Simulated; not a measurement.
Run report: P$_{2}$N$_{3}$ (charge −1), single-point calculation

- system: P$_{2}$N$_{3}$, charge −1, multiplicity 3
- method: UKS PBE0-D4/def2-TZVPPD

The geometry comes from this level: PBE0-D4/def2-TZVPPD.

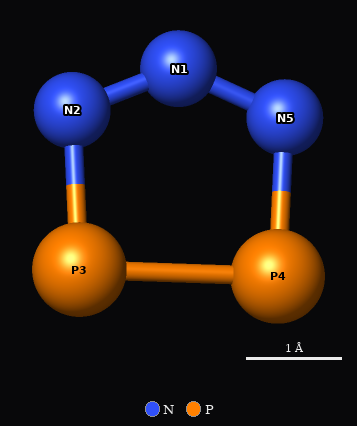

**Figure 1.** The input geometry (ball-and-stick view, seen at an oblique angle; atoms are numbered from 1 in the order of the input).

Input file:
```yaml
crystal:
  periodic: [false, false, false]
  atoms:
    - { symbol: "N", position_ang: [-0.07177396, -1.40228454, -0.27394931] }
    - { symbol: "N", position_ang: [1.08778365, -0.97886373, -0.20311094] }
    - { symbol: P, position_ang: [1.09610612, 0.69709532, 0.12514546] }
    - { symbol: P, position_ang: [-1.0199972, 0.79707209, 0.166855] }
    - { symbol: "N", position_ang: [-1.18257861, -0.87158914, -0.15837021] }
magnetization:
  spin_polarized: true
  initial_magnetization: 2
total_charge: -1
basis:
  gaussian: { orbitals: def2-TZVPPD.json }
hamiltonian:
  xc: pbe0
  dispersion: d4
```

Launched with:
```bash
dft run input.yaml --threads 4 --pin off --max-ram 10240MiB --backend cpu --events-out ev --progress --plain --runs-dir out
```

The program's output:
```
Engine: dft, x86_64-unknown-linux-gnu
Functional definition: PBE0
  parameter a = 0.25
  parameter kappa = 0.804
  parameter beta = 0.06672455060314922
  exchange = (1 - a)*pbe_x(kappa = kappa, mu = beta*pi^2/3) + a*exact_x
  correlation = pbe_c(beta = beta)
1217 factors; their error is unknown
mean field evaluation 1: about -23033.6304 eV, gradient 2.1e1 eV
mean field evaluation 2: about -23029.7074 eV, gradient 3.9e1 eV
mean field evaluation 4: about -23035.4668 eV, gradient 3.0e0 eV
mean field evaluation 8: about -23035.5300 eV, gradient 1.5e-1 eV
mean field evaluation 16: about -23035.5935 eV, gradient 2.9e-3 eV
mean field evaluation 32: about -23035.1420 eV, gradient 6.5e0 eV
mean field -23035.59354537 eV, -846.5424487063 hartree, gradient 4.9e-6 eV, S^2 2.012684; 4 other end points of the search recorded, 0 dependent functions left out
reference -23035.59357408 eV, -846.5424497613 hartree; 27, 25 occupied and 180, 182 virtual orbitals, 1217 factors
Total energy: -23035.77877519 eV, -846.5492557767 hartree
```

Summary:

```json
{"quantity": "outcome", "value": "converged"}
{"quantity": "total energy", "value": "−23035.7788 eV"}
{"quantity": "mean-field energy", "value": "−23035.5936 eV"}
{"quantity": "⟨S²⟩", "value": "2.013"}
{"quantity": "SCF solution under orbital rotations", "value": "stable"}
{"quantity": "hardware", "value": "4 threads of AMD EPYC (Zen 3), 189 GiB of memory available, shared host"}
{"quantity": "wall time", "value": "50 s (CPU time 86 s)"}
{"quantity": "peak memory", "value": "0.69 GiB"}
```
